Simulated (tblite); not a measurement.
**Run report: C₃H₉OSi, molecular dynamics**

The run: molecular dynamics of C₃H₉OSi, multiplicity 2, SMILES [SiH2]C1CC1.O. Method and program: GFN1-xTB Langevin dynamics, gas phase (tblite 0.8.0).

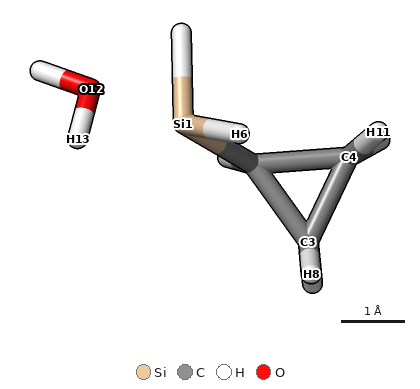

Fig. 1: The input geometry (stick view, seen at a tilt; atoms are numbered from 1 in the order of the input). Bond lengths as drawn: C–C 1.49 to 1.52 Å, C–H 1.08 to 1.09 Å, C–Si 1.93 Å, H–O 0.96 Å and H–Si 1.46 Å.

### Key numbers

| quantity | value |
| --- | --- |
| outcome | finished |
| mean temperature over the second half | 102 K |
| trajectory | 27 frames kept, 1950 fs |
| hardware | 1 CPU thread, shared host |
| wall time | 43 s |
| peak memory | 0.19 GiB |

### Input file
```
{"job": {"kind": "md", "xc": "GFN1-xTB", "basis": "xTB", "temperature": 100.0, "steps": 4000}, "charge": 0, "multiplicity": 2, "parts": [{"atoms": "0-10", "charge": 0, "multiplicity": 2}, {"atoms": "11-13", "charge": 0, "multiplicity": 1}]}
Si     1.905996    -0.082627     0.737336
C      0.119524     0.471730     0.249055
C     -0.970647    -0.510961    -0.128144
C     -0.396572     0.370155    -1.180178
H      2.703719     1.055698     0.293469
H      2.169207    -1.139706    -0.234128
H     -0.287296     1.344875     0.769406
H     -0.725731    -1.568422    -0.165363
H     -1.977616    -0.309379     0.220092
H     -0.997054     1.191412    -1.555609
H      0.242551    -0.082199    -1.931038
O      3.856374    -0.749239     1.570127
H      3.731476    -1.622534     1.952772
H      4.083692    -0.146113     2.283937
```

The first line tells a small driver script what to run in tblite; the rest is the geometry in Å.

Launch command:
```bash
OMP_NUM_THREADS=1 python <driver script> task.json out
```

### The program's output
```
t/fs     T/K      E/eV
    0.0   110.1   -480.34277
   75.0    68.4   -480.14248
  150.0   101.7   -480.17978
  225.0   103.7   -480.17173
  300.0    87.7   -480.14199
  375.0    87.9   -480.19593
  450.0    95.9   -480.13514
  525.0   120.1   -480.23566
  600.0    78.6   -480.17793
  675.0   103.0   -480.22786
  750.0   129.9   -480.20717
  825.0    80.7   -480.23572
  900.0    96.5   -480.23047
  975.0    67.4   -480.19711
 1050.0   108.8   -480.17450
 1125.0   116.8   -480.17573
 1200.0   108.6   -480.16167
 1275.0   133.4   -480.22742
 1350.0    86.6   -480.26105
 1425.0    71.9   -480.21770
 1500.0    84.5   -480.24391
 1575.0   126.0   -480.20683
 1650.0   100.4   -480.19408
 1725.0   116.5   -480.16911
 1800.0    96.5   -480.18612
 1875.0   111.1   -480.14998
 1950.0   102.6   -480.21968
```

### Trajectory as extended XYZ (Å, eV, eV/Å), 15 of the 27 frames kept, from step=0 to step=3900
```
14
Properties=species:S:1:pos:R:3:forces:R:3 step=0 time_fs=0.0 energy=-480.34277 temperature=110.1
Si    0.9447    0.0443    0.5315    0.0000  -0.0050   0.0030
C    -0.8417    0.5987    0.0432   -0.0010   0.0020  -0.0090
C    -1.9319   -0.3840   -0.3340   -0.0030   0.0030  -0.0080
C    -1.3578    0.4971   -1.3860    0.0000   0.0000  -0.0050
H     1.7425    1.1826    0.0876    0.0040   0.0040  -0.0010
H     1.2079   -1.0128   -0.4400   -0.0050   0.0050   0.0010
H    -1.2486    1.4718    0.5636   -0.0010   0.0010   0.0000
H    -1.6870   -1.4415   -0.3712    0.0030   0.0080   0.0050
H    -2.9389   -0.1824    0.0143   -0.0010  -0.0040   0.0020
H    -1.9583    1.3184   -1.7614   -0.0050  -0.0060   0.0100
H    -0.7187    0.0448   -2.1369    0.0090  -0.0030   0.0020
O     2.8951   -0.6223    1.3643    0.0050  -0.0010   0.0020
H     2.7702   -1.4956    1.7469   -0.0020   0.0030  -0.0010
H     3.1224   -0.0192    2.0781    0.0000  -0.0060  -0.0010
14
Properties=species:S:1:pos:R:3:forces:R:3 step=300 time_fs=150.0 energy=-480.17978 temperature=101.7
Si    0.7817   -0.0427    0.4785    0.7930  -0.0730  -0.1730
C    -0.9763    0.5411    0.0584   -1.0840   0.6160  -0.1310
C    -2.1173   -0.3804   -0.3399    0.0890   0.8080  -0.4900
C    -1.4000    0.3874   -1.4181   -0.0070  -0.3710   1.0720
H     1.5489    1.1917    0.2332   -0.1530  -0.1550   0.0740
H     1.0932   -0.8895   -0.7169   -0.0380   0.2110   0.5130
H    -1.3983    1.4840    0.5149    0.5420  -0.7770  -0.3590
H    -1.9848   -1.4414   -0.3200    0.1390  -0.5230   0.0790
H    -3.1352   -0.0626   -0.1146    0.1940  -0.0500   0.0750
H    -1.9091    1.2390   -1.8288   -0.0440   0.1170  -0.4110
H    -0.7169   -0.1779   -2.0499   -0.2640   0.2530  -0.1300
O     2.9063   -0.7070    1.1119    0.1340  -1.0690  -0.0230
H     2.9812   -1.6716    0.9261   -0.0670   1.0530   0.2520
H     3.2556   -0.5386    1.9981   -0.2330  -0.0390  -0.3480
14
Properties=species:S:1:pos:R:3:forces:R:3 step=600 time_fs=300.0 energy=-480.14199 temperature=87.7
Si    0.7438   -0.1935    0.4741   -0.4710   0.9300  -0.3000
C    -1.0347    0.4668   -0.0745    0.4440  -0.1750   0.4590
C    -2.1592   -0.3908   -0.5846   -1.2280  -0.4840   0.5110
C    -1.5248    0.5696   -1.5089    0.7020  -0.2090  -0.4670
H     1.4767    0.9243   -0.1566    0.1170  -0.2700   0.0990
H     0.8937   -1.3885   -0.2878   -0.0210  -0.4070  -0.4340
H    -1.4028    1.3201    0.4970   -0.0540   0.0890   0.1800
H    -1.9049   -1.4349   -0.7662   -0.2670   0.0240   0.1190
H    -3.2164   -0.2237   -0.2061    1.3630  -0.1730  -0.5480
H    -2.0668    1.4752   -1.6976   -0.1320   0.3220  -0.4420
H    -0.8848    0.1885   -2.3338   -0.5540   0.3190   0.5850
O     2.7379   -0.8326    1.1656   -0.0530   0.3360   0.4420
H     2.2833   -0.8452    2.0358    0.2250  -0.0610  -0.2200
H     3.3657   -0.0982    1.1897   -0.0720  -0.2400   0.0170
14
Properties=species:S:1:pos:R:3:forces:R:3 step=900 time_fs=450.0 energy=-480.13514 temperature=95.9
Si    0.4867   -0.0174    0.3318    0.1520  -0.1690   0.3220
C    -1.2445    0.6233   -0.1671   -0.8080   0.3800   0.1340
C    -2.5408   -0.1659   -0.4737   -0.2530   0.8510   0.8720
C    -1.9666    0.7202   -1.4934    0.7780  -1.0160  -1.1470
H     1.2947    1.1803    0.2049   -0.0460   0.1630  -0.0920
H     0.9340   -0.8895   -0.7221    0.0250  -0.2030  -0.2700
H    -1.4256    1.5445    0.4224   -0.2450  -0.2540  -0.0630
H    -2.3781   -1.2147   -0.6182   -0.3010  -0.4830   0.0380
H    -3.5275    0.1639   -0.0735    0.9480  -0.5030   0.0690
H    -2.4936    1.6104   -1.7055   -0.4130   0.9460  -0.2200
H    -1.5807    0.2179   -2.3923    0.1570   0.3540   0.3370
O     2.2045   -0.7532    1.4249   -0.0500  -0.0160   0.1060
H     1.8113   -0.6961    2.3080    0.1920  -0.0970  -0.1880
H     3.0821   -1.1518    1.4250   -0.1380   0.0450   0.1010
14
Properties=species:S:1:pos:R:3:forces:R:3 step=1050 time_fs=525.0 energy=-480.23566 temperature=120.1
Si    0.3181   -0.0187    0.3558   -0.0030   0.1820   0.2950
C    -1.3923    0.7508   -0.0933   -0.2590  -0.5050   0.0640
C    -2.6143   -0.1112   -0.4813    0.3090   1.4380   0.0820
C    -1.8832    0.6820   -1.5226   -0.1290  -0.4150   0.4230
H     1.2325    1.0337   -0.0469    0.0770   0.1550   0.0600
H     0.4980   -0.9955   -0.6918    0.0220  -0.3130  -0.1530
H    -1.6862    1.6906    0.3937    0.0140  -0.1890  -0.0120
H    -2.4875   -1.1703   -0.5134   -0.0580  -0.5770   0.1140
H    -3.5971    0.2643   -0.1406    0.5910  -0.3850  -0.2860
H    -2.3457    1.5744   -1.8392   -0.5920   0.9260  -0.5630
H    -1.3049    0.2074   -2.3013    0.0910  -0.2900   0.0570
O     2.1349   -0.8729    1.3764   -0.0700  -0.4350  -0.1420
H     1.5153   -1.1634    2.0730    0.2240   0.0560  -0.1540
H     2.6070   -1.6477    1.0295   -0.2170   0.3510   0.2150
14
Properties=species:S:1:pos:R:3:forces:R:3 step=1350 time_fs=675.0 energy=-480.22786 temperature=103.0
Si    0.1389    0.1638    0.6108    0.1300  -0.2250  -0.0860
C    -1.4906    0.8856   -0.1378    0.1610   0.6070   0.6770
C    -2.5780   -0.0711   -0.5722   -0.4650   0.3380   0.2110
C    -1.8074    0.6776   -1.5930   -0.2300   0.3590  -0.4160
H     1.2486    0.9453    0.0343   -0.2370  -0.0970  -0.0320
H     0.0682   -1.1196   -0.1024    0.2970   0.0810   0.1300
H    -1.9153    1.8459    0.2192    0.2300  -0.4200  -0.0150
H    -2.4359   -1.1358   -0.4559    0.1650  -0.1470  -0.1050
H    -3.5948    0.2366   -0.3501   -0.0490  -0.0050  -0.1220
H    -2.2464    1.5244   -2.1245   -0.1060  -0.2710   0.1330
H    -1.1092    0.1334   -2.1953    0.3370  -0.3260  -0.2960
O     1.9617   -0.8935    1.6713   -0.5950   0.0820  -0.0730
H     2.1361   -0.2908    2.3919    0.0270   0.1210   0.1880
H     2.7846   -1.1566    1.2735    0.3350  -0.0970  -0.1940
14
Properties=species:S:1:pos:R:3:forces:R:3 step=1650 time_fs=825.0 energy=-480.23572 temperature=80.7
Si    0.1617    0.3603    0.5968   -0.5910  -0.2460  -0.1290
C    -1.5161    1.0601   -0.1078   -0.6240  -0.3150   0.1990
C    -2.8222    0.3300   -0.5035    0.4370  -0.1170   0.3190
C    -1.9746    0.9413   -1.5527    0.3800   0.1120  -0.1480
H     0.9717    1.5047    0.2574    0.3380   0.0710   0.0060
H     0.5081   -0.7184   -0.3487    0.0190   0.2000   0.1600
H    -1.7551    2.0319    0.3581   -0.0040  -0.0940  -0.2340
H    -2.8885   -0.7600   -0.4353    0.1180   0.3110   0.0380
H    -3.7602    0.8428   -0.2671    0.3010  -0.2000  -0.0410
H    -2.3617    1.8342   -2.0071   -0.0570   0.3660  -0.2550
H    -1.3549    0.3515   -2.2322   -0.3250  -0.0920   0.2100
O     1.8264   -0.3631    1.8835   -0.0720   0.5110  -0.2930
H     1.2419   -0.3460    2.6520   -0.0400  -0.0950   0.1120
H     2.1121   -1.2540    1.7084    0.1210  -0.4100   0.0570
14
Properties=species:S:1:pos:R:3:forces:R:3 step=1950 time_fs=975.0 energy=-480.19711 temperature=67.4
Si    0.1000    0.5828    0.4376    0.0520  -0.0160   0.1300
C    -1.5488    1.2298   -0.2659   -1.3270   0.5000  -0.1550
C    -2.8587    0.4186   -0.3937    0.7990  -0.6860   0.7670
C    -2.1058    0.7732   -1.6116    0.2970  -0.1610   0.0960
H     1.0286    1.5933   -0.0830    0.0180  -0.2380   0.0980
H     0.2588   -0.6129   -0.3899    0.1290   0.0420   0.0800
H    -1.9098    2.2583   -0.0432    0.6880  -0.2490  -0.0910
H    -2.8513   -0.6279   -0.0118   -0.1500   0.8000  -0.4580
H    -3.7201    1.0157   -0.1455   -0.3810  -0.2180  -0.0090
H    -2.5001    1.5101   -2.2819   -0.2070   0.3400  -0.2280
H    -1.5577   -0.0105   -2.1134    0.0280  -0.1840  -0.1110
O     1.7776   -0.2648    1.5987    0.0410  -0.4060  -0.8820
H     1.8709    0.2491    2.3835    0.0500   0.5350   0.7690
H     1.7088   -1.1890    1.8437   -0.0350  -0.0610  -0.0070
14
Properties=species:S:1:pos:R:3:forces:R:3 step=2250 time_fs=1125.0 energy=-480.17573 temperature=116.8
Si    0.0166    0.5951    0.2003   -0.6230   0.1870  -0.1650
C    -1.7245    1.2069   -0.5056   -0.4840  -0.8430   0.3970
C    -2.8873    0.1590   -0.5024    0.7620   1.3160  -0.5250
C    -2.3190    0.6780   -1.7973   -1.1140   0.5970   0.1520
H     0.9767    1.1056   -0.7666    0.1180   0.0400   0.0620
H    -0.0832   -0.8221   -0.1443    0.1060  -0.0160   0.0480
H    -2.0928    2.1901   -0.1853    0.0480  -0.1010  -0.2800
H    -2.6711   -0.8544   -0.2473    0.2230  -0.5800   0.1710
H    -3.8665    0.4753   -0.1677   -0.0150   0.1780  -0.0830
H    -2.9571    1.3309   -2.4450    0.6280  -0.4680   0.7020
H    -1.7400   -0.0293   -2.3535    0.3370  -0.2540  -0.3590
O     1.6810   -0.0392    1.4931    0.4750   0.5720  -0.5640
H     2.1005    0.6507    2.0295   -0.3160  -0.3940  -0.1120
H     1.1979   -0.6684    2.0166   -0.1450  -0.2350   0.5570
14
Properties=species:S:1:pos:R:3:forces:R:3 step=2550 time_fs=1275.0 energy=-480.22742 temperature=133.4
Si   -0.2756    0.7461    0.3222    0.3800   0.7440   0.1960
C    -1.9681    1.3079   -0.3664   -0.2800  -0.6000  -0.4770
C    -3.1874    0.4013   -0.4084   -0.1430   0.4790   0.2040
C    -2.5091    0.7241   -1.6790   -0.2080   0.6720  -0.3970
H     0.6010    1.4627   -0.6136    0.0450  -0.0820   0.1430
H    -0.2251   -0.6146   -0.0729    0.0440  -0.7420  -0.1940
H    -2.2281    2.3464   -0.2645   -0.1790   0.5930   0.0670
H    -3.0242   -0.5825   -0.0001   -0.3060  -0.2910   0.0570
H    -4.1693    0.8566   -0.2518    0.2650  -0.2760   0.1720
H    -3.0072    1.4284   -2.3623    0.1860  -0.2580   0.3340
H    -1.9895   -0.0498   -2.2141    0.3350  -0.2560  -0.0100
O     1.6692    0.1463    1.3462   -0.9410   0.6450   0.1940
H     2.2994   -0.4752    1.0349    0.7640  -0.6190  -0.2740
H     2.0446    0.7664    1.9703    0.0390  -0.0080  -0.0150
14
Properties=species:S:1:pos:R:3:forces:R:3 step=2850 time_fs=1425.0 energy=-480.21770 temperature=71.9
Si   -0.2992    0.7546    0.1614   -0.0700  -0.0820  -0.1020
C    -2.1111    1.3651   -0.2658    1.0430   0.4070   0.0430
C    -3.3049    0.4913   -0.2277   -0.9350  -0.7670  -0.0300
C    -2.8052    0.9737   -1.5656   -0.6460   0.3060   1.2200
H     0.6009    1.6400   -0.5877   -0.3080  -0.0490  -0.0430
H    -0.1913   -0.5778   -0.4923   -0.2150   0.3870  -0.0060
H    -2.3495    2.3743    0.0874    0.0380   0.0800  -0.2050
H    -3.1904   -0.5710    0.0088    0.1150   0.1620  -0.1490
H    -4.2420    0.8683    0.2064    0.3800   0.0850  -0.3630
H    -3.3823    1.7248   -2.0879    0.0100   0.0330  -0.0520
H    -2.3347    0.2402   -2.1741    0.3340  -0.4030  -0.5290
O     1.6103    0.1108    1.0215    0.2870  -0.5470  -0.5990
H     1.7051   -0.8285    0.7946    0.0940   0.3850   0.2300
H     1.2936    0.1748    1.9201   -0.1250   0.0030   0.5860
14
Properties=species:S:1:pos:R:3:forces:R:3 step=3000 time_fs=1500.0 energy=-480.24391 temperature=84.5
Si   -0.2973    0.7335    0.0846    0.1670  -0.4160  -0.6750
C    -2.1107    1.3746   -0.2303    0.1690  -0.2860  -0.2210
C    -3.2789    0.4068   -0.3031   -0.6820   0.4120   0.6080
C    -2.9032    1.1509   -1.5220    0.6440  -0.2720   0.5580
H     0.5524    1.6828   -0.6472   -0.1610   0.0150   0.1450
H    -0.1995   -0.4756   -0.7851   -0.2330   0.3360   0.2770
H    -2.3266    2.3230    0.2607   -0.2860   0.0880   0.0460
H    -3.1076   -0.6531   -0.2019    0.1810  -0.2130  -0.1650
H    -4.2287    0.7134    0.1582    0.3930  -0.1060  -0.0270
H    -3.5631    1.9155   -1.8379   -0.5300   0.7890  -0.2370
H    -2.4281    0.6501   -2.3342    0.3330  -0.4330  -0.4430
O     1.5812   -0.0230    0.8743    0.1080   0.0070   0.2160
H     2.2665   -0.7034    0.9251   -0.2500   0.2100   0.0070
H     1.2848    0.2620    1.7549    0.1470  -0.1310  -0.0890
14
Properties=species:S:1:pos:R:3:forces:R:3 step=3300 time_fs=1650.0 energy=-480.19408 temperature=100.4
Si   -0.3301    0.9349    0.1406   -0.2780   0.1750   0.1350
C    -2.1580    1.5612   -0.0658    0.4920  -0.9970  -0.2670
C    -3.2779    0.5684   -0.2849   -0.4860   0.2370  -0.5050
C    -2.7674    1.3738   -1.4326   -0.4710   0.0030  -0.0820
H     0.3870    2.1025   -0.3645    0.1990  -0.0360   0.0870
H    -0.3200    0.0235   -0.9741    0.1260  -0.3390  -0.1780
H    -2.5030    2.4568    0.3836   -0.2850   0.8960   0.6690
H    -3.1345   -0.5008   -0.3224    0.3440  -0.1630   0.1870
H    -4.2869    0.8319    0.0202    0.1030   0.0170   0.3010
H    -3.4251    2.1437   -1.7988   -0.1100   0.3480  -0.0830
H    -2.2329    0.8927   -2.2262    0.3630  -0.3110  -0.2420
O     1.6213   -0.0686    0.6494   -0.1030   0.3260  -0.8610
H     2.2634    0.6007    0.8835    0.1340  -0.0280   0.2830
H     1.2712   -0.5200    1.4123   -0.0270  -0.1260   0.5560
14
Properties=species:S:1:pos:R:3:forces:R:3 step=3600 time_fs=1800.0 energy=-480.18612 temperature=96.5
Si   -0.4101    1.0392    0.0249    0.0280  -0.3270   0.3090
C    -2.2488    1.6253   -0.0887    0.7110   0.2670   0.7630
C    -3.3585    0.7493   -0.5837   -0.9600   0.3420   0.1570
C    -2.8137    1.8405   -1.4639   -0.0610  -0.6200  -0.8610
H     0.3132    2.2589   -0.2421    0.1390   0.2150  -0.1020
H    -0.1566    0.1795   -1.1476   -0.1460   0.2030   0.1760
H    -2.5733    2.3755    0.6723    0.1160  -0.4110  -0.5340
H    -3.1826   -0.3056   -0.8031    0.0900   0.3220  -0.1360
H    -4.3524    0.9291   -0.1367    0.4940  -0.1650  -0.2350
H    -3.3994    2.7534   -1.6129    0.1420  -0.4490  -0.1910
H    -2.2156    1.4645   -2.3348   -0.5500   0.6860   0.7190
O     1.6006    0.3058    0.7979   -0.3240   0.7410   0.5140
H     1.2854    0.5910    1.6903    0.2850  -0.2810  -0.6380
H     1.4786   -0.6379    0.7623    0.0360  -0.5220   0.0590
14
Properties=species:S:1:pos:R:3:forces:R:3 step=3900 time_fs=1950.0 energy=-480.21968 temperature=102.6
Si   -0.3780    1.2333   -0.0272    0.1340   0.1020   0.4120
C    -2.2438    1.6939   -0.1861    0.1330  -0.6290   0.3360
C    -3.3694    0.8834   -0.8451    0.3840  -0.4840   0.7190
C    -2.8839    2.1091   -1.4715   -0.0430   0.8690  -0.8590
H     0.3065    2.4895   -0.3117   -0.1130   0.0830   0.0790
H    -0.0978    0.4072   -1.1463    0.0320  -0.4170  -0.6500
H    -2.6214    2.2262    0.6801   -0.2260   0.3050   0.2280
H    -3.1496   -0.0843   -1.2782    0.0940   0.0060  -0.0940
H    -4.3055    0.9188   -0.3183   -0.3650  -0.0410   0.0640
H    -3.5247    2.9860   -1.4522    0.0620  -0.0050  -0.1300
H    -2.2754    1.9988   -2.3608   -0.0680   0.1310  -0.1870
O     1.5352    0.5215    0.6334    0.2020   0.2210   0.2420
H     0.6062    0.3223    1.0752    0.0710   0.2070   0.0910
H     2.0631    1.0518    1.2523   -0.2970  -0.3470  -0.2500
```

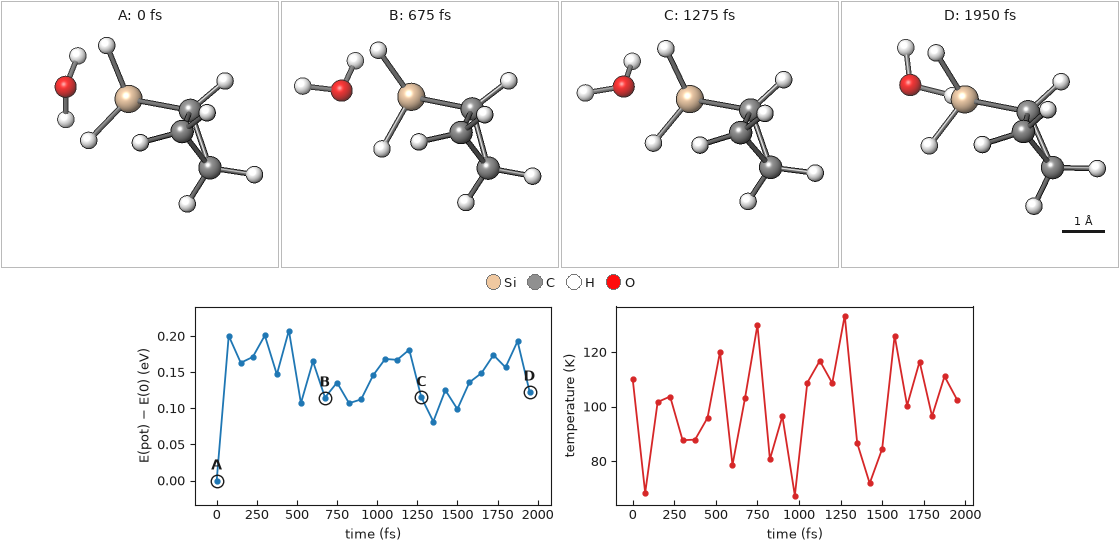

Fig. 2: Frames of the molecular dynamics (ball-and-stick, seen at a tilt) above the curves, on which the letters mark them. The trajectory kept here has 27 frames over 1950 fs. The temperature starts at 110 K, ranges from 67 to 133 K and averages 102 K over the second half. The potential energy ends 0.123 eV above its first value. After an unweighted best fit of the last frame on the first, the root-mean-square displacement is 0.37 Å, and H13 has moved furthest (1.16 Å).

Hardware used: one thread of Arm Neoverse N1. The machine was shared with other jobs.
